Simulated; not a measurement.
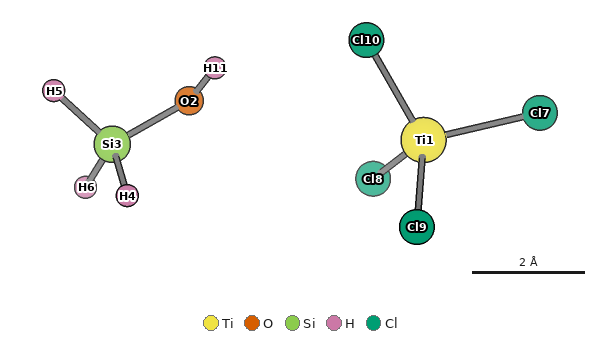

**Figure 1.** The structure as given in the input (ball-and-stick view, seen on its broad side; atoms are numbered from 1 in the order of the input). Sticks mark near contacts. Bond lengths as drawn: Cl–Ti 2.16 to 2.19 Å, H–O 0.94 Å, H–Si 1.47 to 1.48 Å and O–Si 1.65 Å.

Molecular dynamics of TiSiH4Cl4O (part 1 of 3)

- system: TiSiH4Cl4O
- method: RHF/def2-SVP

It belongs to a series of runs on one base structure; here: dynamics from the highest image of the converged band. Figures and captions count atoms from 1; the log counts them from 0 in places.

The input:
```yaml
crystal:
  periodic: [false, false, false]
  atoms:
    - { symbol: Ti, position_ang: [0.751982, -0.439966, -1.116027] }
    - { symbol: O, position_ang: [-0.325051, -0.096486, 3.038999] }
    - { symbol: Si, position_ang: [-1.693893, -0.452645, 3.890484] }
    - { symbol: H, position_ang: [-2.588267, -1.346946, 3.116425] }
    - { symbol: H, position_ang: [-1.377278, -1.124569, 5.173728] }
    - { symbol: H, position_ang: [-2.378019, 0.826155, 4.154276] }
    - { symbol: Cl, position_ang: [2.148215, -0.096652, -2.737137] }
    - { symbol: Cl, position_ang: [0.071025, 1.459928, -0.349961] }
    - { symbol: Cl, position_ang: [-0.939114, -1.576033, -1.854922] }
    - { symbol: Cl, position_ang: [1.757211, -1.584451, 0.450703] }
    - { symbol: H, position_ang: [0.291688, -0.767235, 2.792634] }
basis:
  gaussian: { orbitals: def2-SVP }
hamiltonian:
  xc: hf
md:
  timestep: 0.5
  n_steps: 157
  ensemble: nve
  temperature: 100.0
  initial_velocities: maxwell_boltzmann
  seed: 10059
```

Run on 4 threads of Arm Neoverse V1, 24 GiB of memory available, shared host.

Launched with:
```bash
dft run input.yaml --threads 4 --pin off --max-ram 5120MiB --backend cpu --events-out ev --progress --plain --runs-dir out
```

What the program printed:
```
Engine: dft, aarch64-unknown-linux-gnu
Functional definition: HF
  exchange = exact_x
  correlation = 0
1619 factors; integrals over basis functions are off by at most 4.3e-4 eV
mean field evaluation 1: about -83038.7840 eV, gradient 5.3e1 eV
mean field evaluation 2: about -83038.8948 eV, gradient 5.3e1 eV
mean field evaluation 4: about -83047.6091 eV, gradient 1.1e1 eV
mean field evaluation 8: about -83047.8798 eV, gradient 4.1e-1 eV
mean field -83047.88146136 eV, -3051.9533518291 hartree, gradient 1.9e-5 eV, S^2 0.000000; 0 other end points of the search recorded, 0 dependent functions left out
the calculation of the forces begins
reference -83047.88146136 eV, -3051.9533518291 hartree; 58, 58 occupied and 97, 97 virtual orbitals, 1619 factors
md step     0: t =     0.00 fs  T =   100.0 K  F+E_penalty+E_count = -83047.88146136 eV  E_kin = 0.116334 eV  conserved = -83047.76512736 eV  (41 SCF iters)
these checks for a lower state are left out or cut short: starts, cluster_reference, orbital_swaps, neighbouring_geometries, increment
1619 factors; integrals over basis functions are off by at most 4.3e-4 eV
mean field evaluation 16: about -83047.8777 eV, gradient 9.0e-1 eV
mean field -83047.88031155 eV, -3051.9533095746 hartree, gradient 1.2e-5 eV, S^2 0.000000; 0 other end points of the search recorded, 0 dependent functions left out
the calculation of the forces begins
reference -83047.88031155 eV, -3051.9533095746 hartree; 58, 58 occupied and 97, 97 virtual orbitals, 1619 factors
md step     1: t =     0.50 fs  T =    99.0 K  F+E_penalty+E_count = -83047.88031155 eV  E_kin = 0.115204 eV  conserved = -83047.76510801 eV  (44 SCF iters)
[... from here on the SCF iterations and repeated set-up lines of each step are left out, up to the last step ...]
md step     2: t =     1.00 fs  T =    96.6 K  F+E_penalty+E_count = -83047.87749281 eV  E_kin = 0.112432 eV  conserved = -83047.76506104 eV  (44 SCF iters)
md step     3: t =     1.50 fs  T =    93.5 K  F+E_penalty+E_count = -83047.87372597 eV  E_kin = 0.108719 eV  conserved = -83047.76500650 eV  (44 SCF iters)
md step     4: t =     2.00 fs  T =    90.2 K  F+E_penalty+E_count = -83047.86985143 eV  E_kin = 0.104885 eV  conserved = -83047.76496630 eV  (44 SCF iters)
md step     5: t =     2.50 fs  T =    87.3 K  F+E_penalty+E_count = -83047.86649501 eV  E_kin = 0.101543 eV  conserved = -83047.76495178 eV  (44 SCF iters)
md step     6: t =     3.00 fs  T =    85.0 K  F+E_penalty+E_count = -83047.86389532 eV  E_kin = 0.098937 eV  conserved = -83047.76495856 eV  (44 SCF iters)
md step     7: t =     3.50 fs  T =    83.4 K  F+E_penalty+E_count = -83047.86196529 eV  E_kin = 0.096992 eV  conserved = -83047.76497299 eV  (44 SCF iters)
md step     8: t =     4.00 fs  T =    82.1 K  F+E_penalty+E_count = -83047.86049664 eV  E_kin = 0.095514 eV  conserved = -83047.76498312 eV  (44 SCF iters)
md step     9: t =     4.50 fs  T =    81.1 K  F+E_penalty+E_count = -83047.85934211 eV  E_kin = 0.094356 eV  conserved = -83047.76498595 eV  (44 SCF iters)
md step    10: t =     5.00 fs  T =    80.4 K  F+E_penalty+E_count = -83047.85846231 eV  E_kin = 0.093475 eV  conserved = -83047.76498717 eV  (44 SCF iters)
md step    11: t =     5.50 fs  T =    79.8 K  F+E_penalty+E_count = -83047.85783897 eV  E_kin = 0.092844 eV  conserved = -83047.76499526 eV  (45 SCF iters)
md step    12: t =     6.00 fs  T =    79.4 K  F+E_penalty+E_count = -83047.85734325 eV  E_kin = 0.092328 eV  conserved = -83047.76501487 eV  (44 SCF iters)
md step    13: t =     6.50 fs  T =    78.8 K  F+E_penalty+E_count = -83047.85666407 eV  E_kin = 0.091621 eV  conserved = -83047.76504257 eV  (45 SCF iters)
md step    14: t =     7.00 fs  T =    77.6 K  F+E_penalty+E_count = -83047.85536206 eV  E_kin = 0.090295 eV  conserved = -83047.76506720 eV  (44 SCF iters)
md step    15: t =     7.50 fs  T =    75.6 K  F+E_penalty+E_count = -83047.85304569 eV  E_kin = 0.087971 eV  conserved = -83047.76507444 eV  (45 SCF iters)
md step    16: t =     8.00 fs  T =    72.7 K  F+E_penalty+E_count = -83047.84959608 eV  E_kin = 0.084542 eV  conserved = -83047.76505431 eV  (44 SCF iters)
md step    17: t =     8.50 fs  T =    69.0 K  F+E_penalty+E_count = -83047.84532062 eV  E_kin = 0.080312 eV  conserved = -83047.76500869 eV  (44 SCF iters)
md step    18: t =     9.00 fs  T =    65.3 K  F+E_penalty+E_count = -83047.84092275 eV  E_kin = 0.075969 eV  conserved = -83047.76495355 eV  (69 SCF iters)
md step    19: t =     9.50 fs  T =    62.2 K  F+E_penalty+E_count = -83047.83725956 eV  E_kin = 0.072349 eV  conserved = -83047.76491048 eV  (44 SCF iters)
md step    20: t =    10.00 fs  T =    60.3 K  F+E_penalty+E_count = -83047.83499890 eV  E_kin = 0.070102 eV  conserved = -83047.76489679 eV  (44 SCF iters)
md step    21: t =    10.50 fs  T =    59.7 K  F+E_penalty+E_count = -83047.83436002 eV  E_kin = 0.069446 eV  conserved = -83047.76491358 eV  (44 SCF iters)
md step    22: t =    11.00 fs  T =    60.3 K  F+E_penalty+E_count = -83047.83509520 eV  E_kin = 0.070148 eV  conserved = -83047.76494677 eV  (44 SCF iters)
md step    23: t =    11.50 fs  T =    61.7 K  F+E_penalty+E_count = -83047.83670134 eV  E_kin = 0.071724 eV  conserved = -83047.76497773 eV  (44 SCF iters)
md step    24: t =    12.00 fs  T =    63.4 K  F+E_penalty+E_count = -83047.83870462 eV  E_kin = 0.073710 eV  conserved = -83047.76499478 eV  (45 SCF iters)
md step    25: t =    12.50 fs  T =    65.2 K  F+E_penalty+E_count = -83047.84083897 eV  E_kin = 0.075840 eV  conserved = -83047.76499894 eV  (44 SCF iters)
md step    26: t =    13.00 fs  T =    67.1 K  F+E_penalty+E_count = -83047.84303500 eV  E_kin = 0.078036 eV  conserved = -83047.76499948 eV  (44 SCF iters)
md step    27: t =    13.50 fs  T =    69.0 K  F+E_penalty+E_count = -83047.84527373 eV  E_kin = 0.080266 eV  conserved = -83047.76500805 eV  (44 SCF iters)
md step    28: t =    14.00 fs  T =    70.8 K  F+E_penalty+E_count = -83047.84741910 eV  E_kin = 0.082391 eV  conserved = -83047.76502836 eV  (44 SCF iters)
md step    29: t =    14.50 fs  T =    72.3 K  F+E_penalty+E_count = -83047.84915454 eV  E_kin = 0.084100 eV  conserved = -83047.76505490 eV  (44 SCF iters)
md step    30: t =    15.00 fs  T =    73.1 K  F+E_penalty+E_count = -83047.85006823 eV  E_kin = 0.084994 eV  conserved = -83047.76507432 eV  (44 SCF iters)
md step    31: t =    15.50 fs  T =    72.9 K  F+E_penalty+E_count = -83047.84985960 eV  E_kin = 0.084787 eV  conserved = -83047.76507223 eV  (44 SCF iters)
md step    32: t =    16.00 fs  T =    71.8 K  F+E_penalty+E_count = -83047.84856151 eV  E_kin = 0.083520 eV  conserved = -83047.76504184 eV  (44 SCF iters)
md step    33: t =    16.50 fs  T =    70.2 K  F+E_penalty+E_count = -83047.84664187 eV  E_kin = 0.081651 eV  conserved = -83047.76499071 eV  (44 SCF iters)
md step    34: t =    17.00 fs  T =    68.7 K  F+E_penalty+E_count = -83047.84488543 eV  E_kin = 0.079946 eV  conserved = -83047.76493960 eV  (44 SCF iters)
md step    35: t =    17.50 fs  T =    68.0 K  F+E_penalty+E_count = -83047.84407502 eV  E_kin = 0.079163 eV  conserved = -83047.76491244 eV  (44 SCF iters)
md step    36: t =    18.00 fs  T =    68.5 K  F+E_penalty+E_count = -83047.84462701 eV  E_kin = 0.079705 eV  conserved = -83047.76492238 eV  (44 SCF iters)
md step    37: t =    18.50 fs  T =    70.0 K  F+E_penalty+E_count = -83047.84639172 eV  E_kin = 0.081428 eV  conserved = -83047.76496374 eV  (44 SCF iters)
md step    38: t =    19.00 fs  T =    72.0 K  F+E_penalty+E_count = -83047.84873843 eV  E_kin = 0.083722 eV  conserved = -83047.76501615 eV  (45 SCF iters)
md step    39: t =    19.50 fs  T =    73.8 K  F+E_penalty+E_count = -83047.85086421 eV  E_kin = 0.085807 eV  conserved = -83047.76505728 eV  (44 SCF iters)
md step    40: t =    20.00 fs  T =    74.8 K  F+E_penalty+E_count = -83047.85213531 eV  E_kin = 0.087061 eV  conserved = -83047.76507472 eV  (44 SCF iters)
md step    41: t =    20.50 fs  T =    75.0 K  F+E_penalty+E_count = -83047.85228053 eV  E_kin = 0.087211 eV  conserved = -83047.76506992 eV  (44 SCF iters)
md step    42: t =    21.00 fs  T =    74.2 K  F+E_penalty+E_count = -83047.85137275 eV  E_kin = 0.086319 eV  conserved = -83047.76505369 eV  (45 SCF iters)
md step    43: t =    21.50 fs  T =    72.7 K  F+E_penalty+E_count = -83047.84966221 eV  E_kin = 0.084624 eV  conserved = -83047.76503856 eV  (44 SCF iters)
md step    44: t =    22.00 fs  T =    70.8 K  F+E_penalty+E_count = -83047.84738345 eV  E_kin = 0.082352 eV  conserved = -83047.76503154 eV  (44 SCF iters)
md step    45: t =    22.50 fs  T =    68.4 K  F+E_penalty+E_count = -83047.84464754 eV  E_kin = 0.079617 eV  conserved = -83047.76503084 eV  (44 SCF iters)
md step    46: t =    23.00 fs  T =    65.7 K  F+E_penalty+E_count = -83047.84147052 eV  E_kin = 0.076443 eV  conserved = -83047.76502765 eV  (45 SCF iters)
md step    47: t =    23.50 fs  T =    62.7 K  F+E_penalty+E_count = -83047.83791199 eV  E_kin = 0.072900 eV  conserved = -83047.76501241 eV  (45 SCF iters)
md step    48: t =    24.00 fs  T =    59.5 K  F+E_penalty+E_count = -83047.83422744 eV  E_kin = 0.069247 eV  conserved = -83047.76498033 eV  (44 SCF iters)
md step    49: t =    24.50 fs  T =    56.7 K  F+E_penalty+E_count = -83047.83092266 eV  E_kin = 0.065983 eV  conserved = -83047.76494009 eV  (45 SCF iters)
md step    50: t =    25.00 fs  T =    54.8 K  F+E_penalty+E_count = -83047.82862231 eV  E_kin = 0.063713 eV  conserved = -83047.76490923 eV  (68 SCF iters)
md step    51: t =    25.50 fs  T =    54.1 K  F+E_penalty+E_count = -83047.82779863 eV  E_kin = 0.062893 eV  conserved = -83047.76490531 eV  (44 SCF iters)
md step    52: t =    26.00 fs  T =    54.6 K  F+E_penalty+E_count = -83047.82850675 eV  E_kin = 0.063573 eV  conserved = -83047.76493357 eV  (44 SCF iters)
md step    53: t =    26.50 fs  T =    56.2 K  F+E_penalty+E_count = -83047.83030494 eV  E_kin = 0.065322 eV  conserved = -83047.76498294 eV  (44 SCF iters)
md step    54: t =    27.00 fs  T =    57.9 K  F+E_penalty+E_count = -83047.83242394 eV  E_kin = 0.067392 eV  conserved = -83047.76503186 eV  (44 SCF iters)
md step    55: t =    27.50 fs  T =    59.3 K  F+E_penalty+E_count = -83047.83409241 eV  E_kin = 0.069030 eV  conserved = -83047.76506266 eV  (44 SCF iters)
md step    56: t =    28.00 fs  T =    60.0 K  F+E_penalty+E_count = -83047.83482460 eV  E_kin = 0.069757 eV  conserved = -83047.76506759 eV  (44 SCF iters)
md step    57: t =    28.50 fs  T =    59.7 K  F+E_penalty+E_count = -83047.83453876 eV  E_kin = 0.069487 eV  conserved = -83047.76505192 eV  (44 SCF iters)
md step    58: t =    29.00 fs  T =    58.8 K  F+E_penalty+E_count = -83047.83347852 eV  E_kin = 0.068450 eV  conserved = -83047.76502815 eV  (45 SCF iters)
md step    59: t =    29.50 fs  T =    57.6 K  F+E_penalty+E_count = -83047.83202221 eV  E_kin = 0.067015 eV  conserved = -83047.76500754 eV  (44 SCF iters)
md step    60: t =    30.00 fs  T =    56.3 K  F+E_penalty+E_count = -83047.83050097 eV  E_kin = 0.065505 eV  conserved = -83047.76499566 eV  (44 SCF iters)
md step    61: t =    30.50 fs  T =    55.1 K  F+E_penalty+E_count = -83047.82911047 eV  E_kin = 0.064120 eV  conserved = -83047.76499036 eV  (45 SCF iters)
md step    62: t =    31.00 fs  T =    54.1 K  F+E_penalty+E_count = -83047.82794490 eV  E_kin = 0.062961 eV  conserved = -83047.76498412 eV  (44 SCF iters)
md step    63: t =    31.50 fs  T =    53.4 K  F+E_penalty+E_count = -83047.82711202 eV  E_kin = 0.062142 eV  conserved = -83047.76497009 eV  (44 SCF iters)
md step    64: t =    32.00 fs  T =    53.2 K  F+E_penalty+E_count = -83047.82683657 eV  E_kin = 0.061888 eV  conserved = -83047.76494853 eV  (44 SCF iters)
md step    65: t =    32.50 fs  T =    53.7 K  F+E_penalty+E_count = -83047.82745302 eV  E_kin = 0.062523 eV  conserved = -83047.76492956 eV  (44 SCF iters)
md step    66: t =    33.00 fs  T =    55.3 K  F+E_penalty+E_count = -83047.82924774 eV  E_kin = 0.064319 eV  conserved = -83047.76492846 eV  (44 SCF iters)
md step    67: t =    33.50 fs  T =    57.8 K  F+E_penalty+E_count = -83047.83222310 eV  E_kin = 0.067267 eV  conserved = -83047.76495618 eV  (44 SCF iters)
md step    68: t =    34.00 fs  T =    61.0 K  F+E_penalty+E_count = -83047.83594022 eV  E_kin = 0.070932 eV  conserved = -83047.76500828 eV  (44 SCF iters)
md step    69: t =    34.50 fs  T =    64.1 K  F+E_penalty+E_count = -83047.83958663 eV  E_kin = 0.074521 eV  conserved = -83047.76506583 eV  (45 SCF iters)
md step    70: t =    35.00 fs  T =    66.3 K  F+E_penalty+E_count = -83047.84226689 eV  E_kin = 0.077162 eV  conserved = -83047.76510516 eV  (44 SCF iters)
md step    71: t =    35.50 fs  T =    67.3 K  F+E_penalty+E_count = -83047.84336552 eV  E_kin = 0.078254 eV  conserved = -83047.76511118 eV  (44 SCF iters)
md step    72: t =    36.00 fs  T =    66.8 K  F+E_penalty+E_count = -83047.84278149 eV  E_kin = 0.077697 eV  conserved = -83047.76508460 eV  (44 SCF iters)
md step    73: t =    36.50 fs  T =    65.2 K  F+E_penalty+E_count = -83047.84092155 eV  E_kin = 0.075882 eV  conserved = -83047.76503970 eV  (44 SCF iters)
md step    74: t =    37.00 fs  T =    63.2 K  F+E_penalty+E_count = -83047.83848197 eV  E_kin = 0.073486 eV  conserved = -83047.76499588 eV  (44 SCF iters)
md step    75: t =    37.50 fs  T =    61.2 K  F+E_penalty+E_count = -83047.83614754 eV  E_kin = 0.071179 eV  conserved = -83047.76496891 eV  (44 SCF iters)
md step    76: t =    38.00 fs  T =    59.6 K  F+E_penalty+E_count = -83047.83435076 eV  E_kin = 0.069388 eV  conserved = -83047.76496274 eV  (44 SCF iters)
md step    77: t =    38.50 fs  T =    58.6 K  F+E_penalty+E_count = -83047.83319519 eV  E_kin = 0.068223 eV  conserved = -83047.76497171 eV  (44 SCF iters)
md step    78: t =    39.00 fs  T =    58.1 K  F+E_penalty+E_count = -83047.83254751 eV  E_kin = 0.067564 eV  conserved = -83047.76498304 eV  (44 SCF iters)
md step    79: t =    39.50 fs  T =    57.8 K  F+E_penalty+E_count = -83047.83223621 eV  E_kin = 0.067251 eV  conserved = -83047.76498510 eV  (44 SCF iters)
md step    80: t =    40.00 fs  T =    57.8 K  F+E_penalty+E_count = -83047.83222784 eV  E_kin = 0.067252 eV  conserved = -83047.76497569 eV  (44 SCF iters)
md step    81: t =    40.50 fs  T =    58.2 K  F+E_penalty+E_count = -83047.83265833 eV  E_kin = 0.067694 eV  conserved = -83047.76496463 eV  (68 SCF iters)
md step    82: t =    41.00 fs  T =    59.1 K  F+E_penalty+E_count = -83047.83368214 eV  E_kin = 0.068714 eV  conserved = -83047.76496768 eV  (44 SCF iters)
md step    83: t =    41.50 fs  T =    60.4 K  F+E_penalty+E_count = -83047.83523429 eV  E_kin = 0.070240 eV  conserved = -83047.76499392 eV  (44 SCF iters)
md step    84: t =    42.00 fs  T =    61.8 K  F+E_penalty+E_count = -83047.83689084 eV  E_kin = 0.071852 eV  conserved = -83047.76503868 eV  (44 SCF iters)
md step    85: t =    42.50 fs  T =    62.6 K  F+E_penalty+E_count = -83047.83795536 eV  E_kin = 0.072873 eV  conserved = -83047.76508211 eV  (44 SCF iters)
md step    86: t =    43.00 fs  T =    62.5 K  F+E_penalty+E_count = -83047.83775661 eV  E_kin = 0.072654 eV  conserved = -83047.76510274 eV  (44 SCF iters)
md step    87: t =    43.50 fs  T =    60.9 K  F+E_penalty+E_count = -83047.83597645 eV  E_kin = 0.070887 eV  conserved = -83047.76508964 eV  (44 SCF iters)
md step    88: t =    44.00 fs  T =    58.3 K  F+E_penalty+E_count = -83047.83281888 eV  E_kin = 0.067771 eV  conserved = -83047.76504748 eV  (44 SCF iters)
md step    89: t =    44.50 fs  T =    55.0 K  F+E_penalty+E_count = -83047.82893623 eV  E_kin = 0.063942 eV  conserved = -83047.76499382 eV  (43 SCF iters)
md step    90: t =    45.00 fs  T =    51.8 K  F+E_penalty+E_count = -83047.82516361 eV  E_kin = 0.060215 eV  conserved = -83047.76494878 eV  (44 SCF iters)
md step    91: t =    45.50 fs  T =    49.2 K  F+E_penalty+E_count = -83047.82220379 eV  E_kin = 0.057277 eV  conserved = -83047.76492677 eV  (44 SCF iters)
md step    92: t =    46.00 fs  T =    47.7 K  F+E_penalty+E_count = -83047.82040163 eV  E_kin = 0.055471 eV  conserved = -83047.76493095 eV  (44 SCF iters)
md step    93: t =    46.50 fs  T =    47.1 K  F+E_penalty+E_count = -83047.81969525 eV  E_kin = 0.054742 eV  conserved = -83047.76495300 eV  (44 SCF iters)
```

Timing: the run behind this (11 atoms in its input) needed 8 min of wall time on 4 threads of Arm Neoverse V1. The machine was shared, and the program was a development build.
